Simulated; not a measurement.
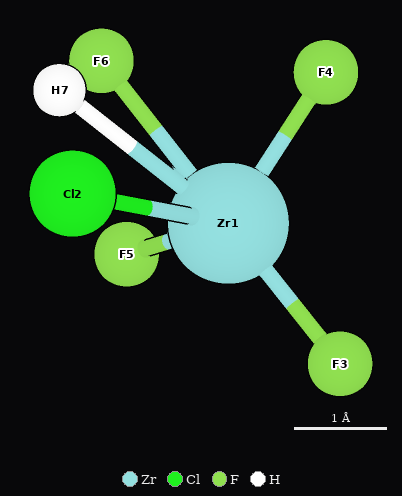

**Figure 1.** The structure as given in the input (ball-and-stick view, seen at an oblique angle; atoms are numbered from 1 in the order of the input). Sticks mark near contacts.

Geometry relaxation of ZrHClF$_{4}$ (part 1 of 2)

- system: ZrHClF$_{4}$
- method: RHF/def2-SVP

The input holds or restrains some coordinates. It belongs to a series of runs on one base structure; here: pulled along the bonds that form and break, towards end B. Figures and captions count atoms from 1; the log counts them from 0 in places.

The input:
```yaml
crystal:
  periodic: [false, false, false]
  atoms:
    - { symbol: Zr, position_ang: [0.0, 0.0, 0.0] }
    - { symbol: Cl, position_ang: [0.0, 0.0, 2.87] }
    - { symbol: F, position_ang: [1.8671, 0.0, -0.6593] }
    - { symbol: F, position_ang: [-0.9326, 1.6157, -0.6593] }
    - { symbol: F, position_ang: [-0.9326, -1.6157, -0.6593] }
    - { symbol: F, position_ang: [-2.1637, 0.0, 0.7189] }
    - { symbol: H, position_ang: [-1.5793, 0.0, 1.9315] }
basis:
  gaussian: { orbitals: def2-SVP }
hamiltonian:
  xc: hf
relax:
  f_tol: 0.15
  max_steps: 25
  restrain:
    - { distance: [0, 5], at: 1.98, k: 30.0 }
    - { distance: [6, 1], at: 1.37, k: 30.0 }
    - { distance: [0, 1], at: 3.72, k: 30.0 }
    - { distance: [6, 5], at: 2.12, k: 30.0 }
output:
  orbitals: {}
```

Launched with:
```bash
dft run input.yaml --threads 2 --pin off --max-ram 3072MiB --backend cpu --events-out ev --progress --plain --runs-dir out
```

Log:
```
The last accepted step is kept in [file] (removed where the run ends without a failure and the disk answers)
Engine: dft, aarch64-unknown-linux-gnu
Functional definition: HF
  exchange = exact_x
  correlation = 0
1134 factors; integrals over basis functions are off by at most 2.4e-4 eV
mean field evaluation 1: about -24595.0675 eV, gradient 6.2e1 eV
mean field evaluation 2: about -24595.1761 eV, gradient 6.2e1 eV
mean field evaluation 4: about -24602.6325 eV, gradient 2.7e0 eV
mean field evaluation 8: about -24602.6926 eV, gradient 1.4e-1 eV
mean field -24602.69270705 eV, -904.1322806799 hartree, gradient 7.2e-6 eV, S^2 0.000000; 0 other end points of the search recorded, 0 dependent functions left out
the calculation of the forces begins
reference -24602.69270705 eV, -904.1322806799 hartree; 33, 33 occupied and 77, 77 virtual orbitals, 1134 factors
relax step   1: F+E_penalty+E_count = -24602.69270705 eV  Δ(F+E_penalty+E_count) = +0.000e0 eV  max|allowed force component| = 4.751e0 eV/Å  E_restraint = 24.44475873 eV  max|allowed force component, restraints' pulls added| = 2.559e1 eV/Å  Δτ_max = 0.0000 Å  (43 SCF iters, accepted)
  distance Zr 0 - F 5 = 2.2800 Å
  distance H 6 - Cl 1 = 1.8371 Å
  distance Zr 0 - Cl 1 = 2.8700 Å
  distance H 6 - F 5 = 1.3461 Å
these checks for a lower state are left out or cut short: starts, cluster_reference, orbital_swaps, neighbouring_geometries, increment
1134 factors; integrals over basis functions are off by at most 4.0e-4 eV
mean field evaluation 16: about -24601.2251 eV, gradient 1.9e1 eV
mean field -24602.60532387 eV, -904.1290694074 hartree, gradient 1.5e-5 eV, S^2 0.000000; 0 other end points of the search recorded, 0 dependent functions left out
the calculation of the forces begins
reference -24602.60532387 eV, -904.1290694074 hartree; 33, 33 occupied and 77, 77 virtual orbitals, 1134 factors
relax step   2: F+E_penalty+E_count = -24602.60532387 eV  Δ(F+E_penalty+E_count) = +8.738e-2 eV  max|allowed force component| = 3.220e0 eV/Å  E_restraint = 10.33389234 eV  max|allowed force component, restraints' pulls added| = 1.968e1 eV/Å  Δτ_max = 0.1940 Å  (46 SCF iters, accepted)
  distance Zr 0 - F 5 = 2.1900 Å
  distance H 6 - Cl 1 = 1.6372 Å
  distance Zr 0 - Cl 1 = 3.1741 Å
  distance H 6 - F 5 = 1.5952 Å
these checks for a lower state are left out or cut short: starts, cluster_reference, orbital_swaps, neighbouring_geometries, increment
1134 factors; integrals over basis functions are off by at most 6.5e-4 eV
mean field evaluation 32: about -24603.0219 eV, gradient 1.6e-5 eV
mean field -24603.02193859 eV, -904.1443797158 hartree, gradient 1.3e-5 eV, S^2 0.000000; 0 other end points of the search recorded, 0 dependent functions left out
the calculation of the forces begins
reference -24603.02193859 eV, -904.1443797158 hartree; 33, 33 occupied and 77, 77 virtual orbitals, 1134 factors
relax step   3: F+E_penalty+E_count = -24603.02193859 eV  Δ(F+E_penalty+E_count) = -4.166e-1 eV  max|allowed force component| = 2.733e0 eV/Å  E_restraint = 3.12746821 eV  max|allowed force component, restraints' pulls added| = 9.899e0 eV/Å  Δτ_max = 0.1949 Å  (38 SCF iters, accepted)
  distance Zr 0 - F 5 = 2.1006 Å
  distance H 6 - Cl 1 = 1.4475 Å
  distance Zr 0 - Cl 1 = 3.3607 Å
  distance H 6 - F 5 = 1.8775 Å
these checks for a lower state are left out or cut short: starts, cluster_reference, orbital_swaps, neighbouring_geometries, increment
1134 factors; integrals over basis functions are off by at most 1.0e-3 eV
mean field -24603.80178475 eV, -904.1730385338 hartree, gradient 1.4e-5 eV, S^2 0.000000; 0 other end points of the search recorded, 0 dependent functions left out
the calculation of the forces begins
reference -24603.80178475 eV, -904.1730385338 hartree; 33, 33 occupied and 77, 77 virtual orbitals, 1134 factors
relax step   4: F+E_penalty+E_count = -24603.80178475 eV  Δ(F+E_penalty+E_count) = -7.798e-1 eV  max|allowed force component| = 1.492e0 eV/Å  E_restraint = 0.26727991 eV  max|allowed force component, restraints' pulls added| = 3.285e0 eV/Å  Δτ_max = 0.1943 Å  (37 SCF iters, accepted)
  distance Zr 0 - F 5 = 1.9888 Å
  distance H 6 - Cl 1 = 1.3182 Å
  distance Zr 0 - Cl 1 = 3.5999 Å
  distance H 6 - F 5 = 2.0949 Å
these checks for a lower state are left out or cut short: starts, cluster_reference, orbital_swaps, neighbouring_geometries, increment
1134 factors; integrals over basis functions are off by at most 1.0e-3 eV
mean field -24604.54232942 eV, -904.2002530483 hartree, gradient 1.3e-5 eV, S^2 0.000000; 0 other end points of the search recorded, 0 dependent functions left out
the calculation of the forces begins
reference -24604.54232942 eV, -904.2002530483 hartree; 33, 33 occupied and 77, 77 virtual orbitals, 1134 factors
relax step   5: F+E_penalty+E_count = -24604.54232942 eV  Δ(F+E_penalty+E_count) = -7.405e-1 eV  max|allowed force component| = 1.425e0 eV/Å  E_restraint = 0.04753962 eV  max|allowed force component, restraints' pulls added| = 1.095e0 eV/Å  Δτ_max = 0.1948 Å  (38 SCF iters, accepted)
  distance Zr 0 - F 5 = 1.9665 Å
  distance H 6 - Cl 1 = 1.3232 Å
  distance Zr 0 - Cl 1 = 3.6948 Å
  distance H 6 - F 5 = 2.1072 Å
these checks for a lower state are left out or cut short: starts, cluster_reference, orbital_swaps, neighbouring_geometries, increment
1134 factors; integrals over basis functions are off by at most 1.0e-3 eV
mean field evaluation 64: about -24605.0075 eV, gradient 1.2e-5 eV
mean field -24605.00753300 eV, -904.2173489647 hartree, gradient 1.2e-5 eV, S^2 0.000000; 0 other end points of the search recorded, 0 dependent functions left out
the calculation of the forces begins
reference -24605.00753300 eV, -904.2173489647 hartree; 33, 33 occupied and 77, 77 virtual orbitals, 1134 factors
relax step   6: F+E_penalty+E_count = -24605.00753300 eV  Δ(F+E_penalty+E_count) = -4.652e-1 eV  max|allowed force component| = 1.664e0 eV/Å  E_restraint = 0.01656715 eV  max|allowed force component, restraints' pulls added| = 9.268e-1 eV/Å  Δτ_max = 0.1950 Å  (38 SCF iters, accepted)
  distance Zr 0 - F 5 = 1.9682 Å
  distance H 6 - Cl 1 = 1.3411 Å
  distance Zr 0 - Cl 1 = 3.7156 Å
  distance H 6 - F 5 = 2.1093 Å
these checks for a lower state are left out or cut short: starts, cluster_reference, orbital_swaps, neighbouring_geometries, increment
1135 factors; integrals over basis functions are off by at most 1.1e-3 eV
mean field -24605.33988932 eV, -904.2295628340 hartree, gradient 1.3e-5 eV, S^2 0.000000; 0 other end points of the search recorded, 0 dependent functions left out
the calculation of the forces begins
reference -24605.33988932 eV, -904.2295628340 hartree; 33, 33 occupied and 77, 77 virtual orbitals, 1135 factors
relax step   7: F+E_penalty+E_count = -24605.33988932 eV  Δ(F+E_penalty+E_count) = -3.324e-1 eV  max|allowed force component| = 1.763e0 eV/Å  E_restraint = 0.02005498 eV  max|allowed force component, restraints' pulls added| = 8.876e-1 eV/Å  Δτ_max = 0.1950 Å  (38 SCF iters, accepted)
  distance Zr 0 - F 5 = 1.9612 Å
  distance H 6 - Cl 1 = 1.3388 Å
  distance Zr 0 - Cl 1 = 3.7224 Å
  distance H 6 - F 5 = 2.1177 Å
these checks for a lower state are left out or cut short: starts, cluster_reference, orbital_swaps, neighbouring_geometries, increment
1135 factors; integrals over basis functions are off by at most 1.1e-3 eV
mean field -24605.53096081 eV, -904.2365845819 hartree, gradient 1.3e-5 eV, S^2 0.000000; 0 other end points of the search recorded, 0 dependent functions left out
the calculation of the forces begins
reference -24605.53096081 eV, -904.2365845819 hartree; 33, 33 occupied and 77, 77 virtual orbitals, 1135 factors
relax step   8: F+E_penalty+E_count = -24605.53096081 eV  Δ(F+E_penalty+E_count) = -1.911e-1 eV  max|allowed force component| = 1.501e0 eV/Å  E_restraint = 0.04110326 eV  max|allowed force component, restraints' pulls added| = 4.215e-1 eV/Å  Δτ_max = 0.1949 Å  (37 SCF iters, accepted)
  distance Zr 0 - F 5 = 1.9523 Å
  distance H 6 - Cl 1 = 1.3257 Å
  distance Zr 0 - Cl 1 = 3.7225 Å
  distance H 6 - F 5 = 2.1178 Å
these checks for a lower state are left out or cut short: starts, cluster_reference, orbital_swaps, neighbouring_geometries, increment
1136 factors; integrals over basis functions are off by at most 1.2e-3 eV
mean field evaluation 96: about -24605.5784 eV, gradient 1.3e-5 eV
mean field -24605.57841882 eV, -904.2383286317 hartree, gradient 1.3e-5 eV, S^2 0.000000; 0 other end points of the search recorded, 0 dependent functions left out
the calculation of the forces begins
reference -24605.57841882 eV, -904.2383286317 hartree; 33, 33 occupied and 77, 77 virtual orbitals, 1136 factors
relax step   9: F+E_penalty+E_count = -24605.57841882 eV  Δ(F+E_penalty+E_count) = -4.746e-2 eV  max|allowed force component| = 1.502e0 eV/Å  E_restraint = 0.04327824 eV  max|allowed force component, restraints' pulls added| = 1.428e-1 eV/Å  Δτ_max = 0.1999 Å  (38 SCF iters, accepted)
```

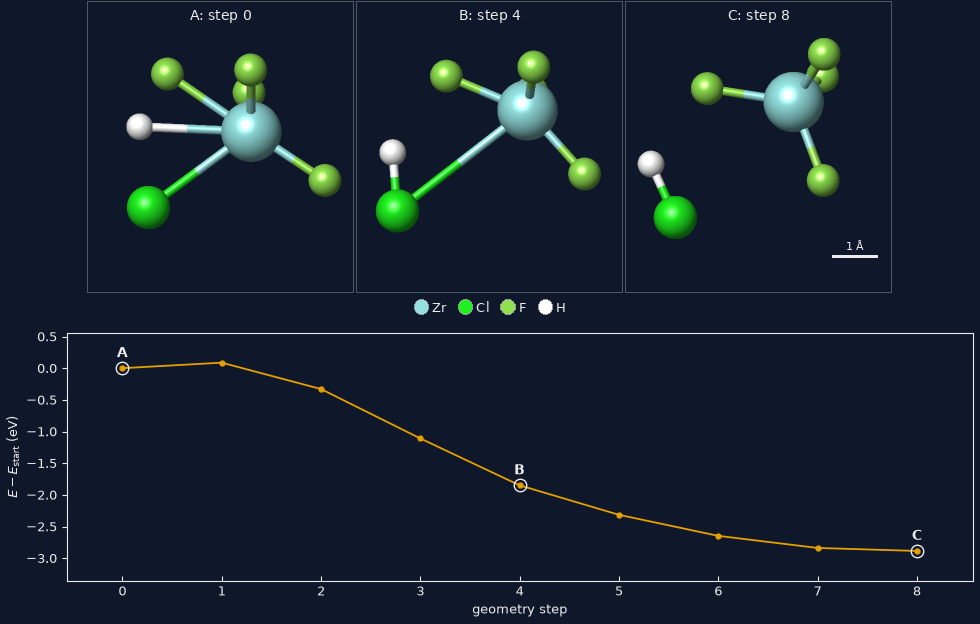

**Figure 2.** Frames of the restrained relaxation (ball-and-stick view, seen at a tilt) above the curves, on which the letters mark them (the first geometry is step 0 here and step 1 in the log).

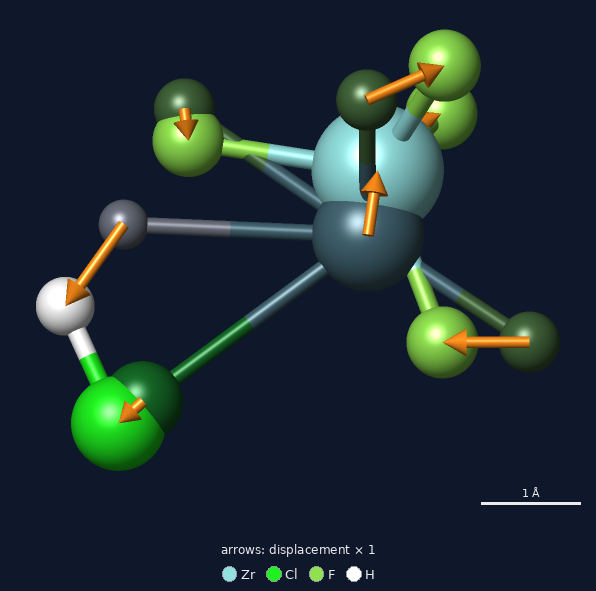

**Figure 3.** Start (faint) and end (solid) with the displacements as orange arrows, at true length (ball-and-stick view, seen at a tilt). The two geometries are laid on each other by the best rigid fit. The largest move after the best rigid fit is that of H7, 1.03 Å. Largest moves by element: H 1.03 Å, F 0.89 Å, Zr 0.68 Å, Cl 0.33 Å. Among the contacts that change: Zr1–H7 2.495 → 3.485 Å, Zr1–Cl2 2.870 → 3.720 Å, Cl2–H7 1.837 → 1.324 Å, Zr1–F6 2.280 → 1.952 Å. New bonds form: Cl2–H7 (1.84 → 1.32 Å). Bonds break: Zr1–Cl2 (2.87 → 3.72 Å). Among the angles that change: F3–Zr1–F6 178.9° → 119.2°, F4–Zr1–F6 70.0° → 106.3°, F3–Zr1–F4 109.5° → 106.9°. Over 8 geometry steps the energy falls by 2.886 eV. The largest force component goes from 4.8 to 1.5 eV/Å. (Atoms are counted from 1 in the order of the input.)

Run time: a run of the calculation behind this (7 atoms in its input) needed 29 s on 2 threads of Arm Neoverse N1, with a peak memory of 0.24 GiB. The host was shared, and the program was a development build.
